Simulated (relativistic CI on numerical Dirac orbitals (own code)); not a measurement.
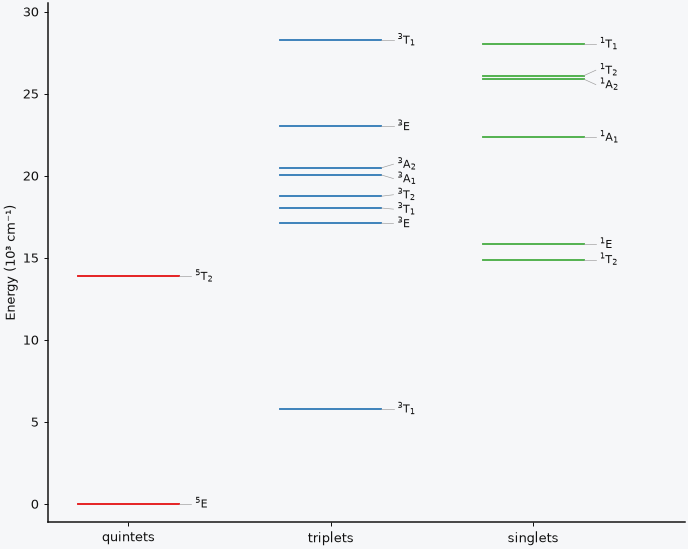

Terms of d⁴ with B = 730 and C = 3,370 cm⁻¹ in a field of Oh symmetry with 10Dq = 13,870 cm⁻¹. Parametric ligand-field model of a d shell (Racah B and C, crystal field, no spin-orbit coupling), computed by exact diagonalisation.

Question: Give the ground term and the d–d bands.

Answer: The ground term is ⁵E, high spin, with 1.0 electrons in the e pair. Lowest spin-allowed bands: ⁵T₂ at 13,900 cm⁻¹. Lowest spin-forbidden terms: ³T₁ at 5,800 cm⁻¹ and ¹T₂ at 14,900 cm⁻¹.
